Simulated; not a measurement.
# Run report: Te, single-point calculation

System: Te (Im-3m, 1 atom in the cell).
Method: DFT, PBEsol, PAW with the program's default frozen-core files, scalar-relativistic, no spin polarisation.

Its volume is 0.90 times that of the source entry. It belongs to a series of runs on one base structure; here: volume scaled by 0.898, to set the pressure.

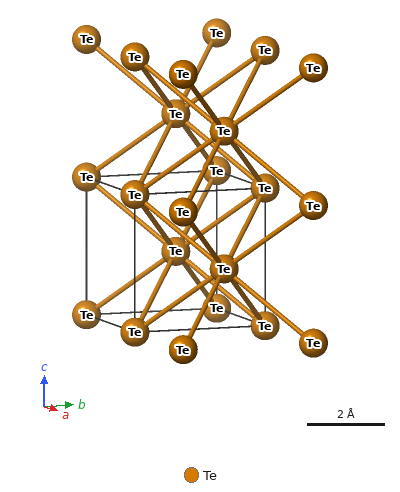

*The structure (ball-and-stick view of the cell 2 times as large as that of the calculation, set on its symmetry axes, repeated 2 × 1 × 2, seen slightly off an axis). An atom can appear more than once, as a periodic image.*

Near neighbours in the periodic cell (some may lie outside the picture): Te has 8 Te at 3.16 Å.

Input file
```yaml
crystal:
  lattice:
    - [-1.8261938023, 1.8261938023, 1.8261938023]
    - [1.8261938023, -1.8261938023, 1.8261938023]
    - [1.8261938023, 1.8261938023, -1.8261938023]
  atoms:
    - { symbol: Te, position: [0.0, 0.0, 0.0] }
kpoints:
  mp_grid: { grid: [14, 14, 14] }
scf:
  occupations: { method: fermi_dirac, width: 0.1 }
hamiltonian:
  xc: pbesol
  pseudopotentials: { kind: paw }
output:
  forces: true
  stress: true
  eigenvalues: true
```

Run on 1 thread of Arm Neoverse V1, 24 GiB of memory available, shared host.

Launch command:
```bash
dft run input.yaml --threads 1 --pin off --max-ram 3584MiB --backend cpu --events-out ev --progress --plain --runs-dir out
```

Output
```
Engine: dft, aarch64-unknown-linux-gnu
Pseudopotentials: kind: paw
Pseudopotential: Te, paw, valence charge 16, recommended cutoff 420 eV (normal), Te.paw
Functional definition: PBEsol
  exchange = pbesol_x
  correlation = pbesol_c
Crystal: 1 atoms, lattice volume = 24.361 Å³
Basis set: ecut = 420 eV, 459 PW (Γ), exchange–correlation on 48×48×48 points (8 copies of the dense FFT grid, shifted against one another)
Bands: 12, of which v1, the nominal top of the filled ones, is band 8 counted from 1 (7 counted from 0)
Symmetry: 48 space group operations
Space group: Im-3m (ITA 229), of the structure as read, at distance tolerance 2.9e-5 Å
k-points: 104 of 2744
Non-local potential: Te, projectors of the file, l = 0: 2, l = 1: 2, l = 2: 2, l = 3: 2
PAW form: soft (Blöchl's): semilocal exchange-correlation on the pseudo side does not see the compensation charge
PAW frozen core: Te, regenerated for the run's functional, and the local potential with it (the file was generated under x = pbe(κ = 0.804, μ = 0.2195149727645171), c = pbe(β = 0.06672455060314922))
PAW one-centre angular grid: Te, 590 points (default); XC on 64 Gauss nodes
Initial density: superposition of atomic densities (neutral atoms: chi_scale 0, normalization atom), corrected by the library's trained network
Initial wavefunctions: pseudopotential atomic-orbital guess
Functional: x = pbesol(κ = 0.804, μ = 0.12345679012345678), c = pbesol(β = 0.046)
SCF iter   1: F=—  HF=-6901.226841 eV  |F-HF|=—  |Δ(HF+E_count)|=         —  Δρ=2.28e-3  dr2=3.75e-4  ethr=1.77e-3  ⟨swp⟩=5.1  Hψ=7405  notcnv=0
preconditioner: auto → Kerker (q_TF=auto, 2.544 Å⁻¹)  [metal: Δε(μ)=0.077 eV  Ē_g=13.324 eV  σ=0.100 eV  W_gap=0.19  n_scr=12 (ndim 8)  ℏωp=18.4 eV  f_vac=0.000  D(μ)=0.76/eV (n_scr^D=0)]
SCF iter   2: F=—  HF=-6901.226262 eV  |F-HF|=—  |Δ(HF+E_count)|=   5.80e-4  Δρ=1.37e-3  dr2=1.80e-4  ethr=2.34e-6  ⟨swp⟩=2.5  Hψ=2777  notcnv=0
SCF iter   3: F=—  HF=-6901.226344 eV  |F-HF|=—  |Δ(HF+E_count)|=   8.23e-5  Δρ=4.17e-4  dr2=3.05e-5  ethr=1.13e-6  ⟨swp⟩=2.0  Hψ=2081  notcnv=0
SCF iter   4: F=—  HF=-6901.226289 eV  |F-HF|=—  |Δ(HF+E_count)|=   5.44e-5  Δρ=1.41e-4  dr2=3.08e-6  ethr=1.91e-7  ⟨swp⟩=2.0  Hψ=2078  notcnv=0
iter 5 did not close the SCF: its close was put off for the readings that it lacked (scf_convergence_deferred on its scf_iter line)
SCF iter   5: F=-6901.226285 eV  HF=-6901.226285 eV  |F-HF|=1.41e-8  |Δ(HF+E_count)|=   4.54e-6  Δρ=2.12e-5  dr2=9.76e-8  ethr=1.93e-8  ⟨swp⟩=2.0  Hψ=2080  notcnv=0
SCF iter   6: F=-6901.226285 eV  HF=-6901.226285 eV  |F-HF|=2.10e-8  |Δ(HF+E_count)|=   2.89e-8  Δρ=7.68e-6  dr2=1.92e-8  ethr=6.10e-10  ⟨swp⟩=3.0  Hψ=5781  notcnv=0
SCF 1 converged in 6 iterations: F = -6901.226285 eV  dr2 = 1.92e-8
  greatest PAW one-centre occupation: 0.998 electrons in one spin orbital (limit 2), on the Te atom at site 0 (counted from 0), in its partial waves of l = 2
```

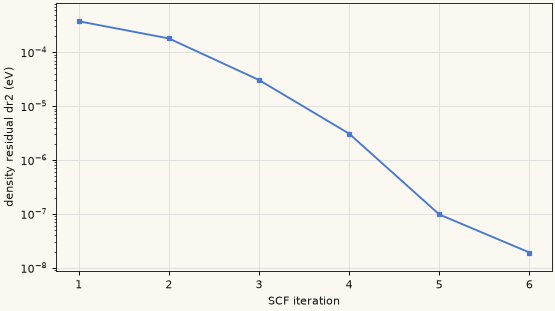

*Convergence of the self-consistent field: density residual dr2 against the SCF iteration.*

The residual falls at every step.

```
SCF converged after 6 iterations
Free energy (F): -6901.226285 eV
Harris-Foulkes:  -6901.226285 eV  (|F-HF|=2.10e-8)
Internal energy: -6901.201311 eV  (E = F + TS)
E sigma→0 (E₀):  -6901.213798 eV
Entropy (-TS):   -0.024974 eV (-24.974 meV/atom)
Fermi energy:    13.950523 eV
--- Per-component energies (eV) ---
  E_band       = -186.934051
  E_kinetic    = 183.136771
  E_local      = -885.547230  (includes V_loc(G=0)·N_el)
  E_nonlocal   = -308.043430
  E_hartree    = 654.540620
  E_xc         = -124.836008
  E_vxc        = -106.060919  (∫ρ·V_xc dr)
  E_paw        = -4584.310202  (= ΣΔE_a)
  E_vpaw       = -379.506534  (= ΣTr[D̂ρ^β])
  E_aug_tail   = -0.000189  (compensation charges beyond the density's cutoff)
  E_ewald      = -1836.516459
  E_core_change = 0.374815  (= ΣΔE_core)
  E_smearing   = -0.024974  (= −TS)
  E_closure    = 0.000000  (closes the sum)
  Σ components = -6901.226285   (vs F -6901.226285, Δ=0.00e0)
--- Forces (eV/Å), atoms counted from 1 ---
  atom   1  Te     0.00000000     0.00000000     0.00000000
  max |Σ_I F_I| component: 1.15e-31 eV/Å
--- Stress (GPa, compression-positive) ---
        8.860921      -0.000000       0.000000
        0.000000       8.860921       0.000000
        0.000000       0.000000       8.860921
  P = ⅓ Tr σ = 8.8609 GPa (88.609 kbar)
--- Band table (eV; the first three rows and the last of 104) ---
  k-point 0: bands = ["-23.4466", "-23.4466", "-23.4466", "-23.3992", "-23.3992", "-1.3060", "17.8247", "17.8247", "17.8247", "24.6297", "24.6297", "24.6297"]
  k-point 1: bands = ["-23.4473", "-23.4450", "-23.4424", "-23.4000", "-23.3994", "-1.1954", "17.0146", "17.5008", "17.7497", "23.6917", "23.7731", "25.1324"]
  k-point 2: bands = ["-23.4491", "-23.4408", "-23.4307", "-23.4022", "-23.4001", "-0.8651", "15.1827", "16.7529", "17.5353", "22.4277", "22.7639", "24.8412"]
  k-point 103: bands = ["-23.4476", "-23.4476", "-23.3689", "-23.3689", "-23.3689", "5.7193", "10.4114", "10.4114", "10.4114", "16.2086", "16.2086", "30.8120"]
```

Results in brief

- outcome: converged
- space group (tolerance 0.01 Å): Im-3m (229)
- electrons treated: 16
- free energy: −6901.2263 eV
- Fermi energy: 13.951 eV
- pressure: 8.86 GPa
- largest force (length of the vector): under 0.001 eV/Å
- wall time: 2.1 s
- peak memory: 0.29 GiB

Notes

The cell is under a pressure of 8.9 GPa at this level, so it is not at its equilibrium volume.
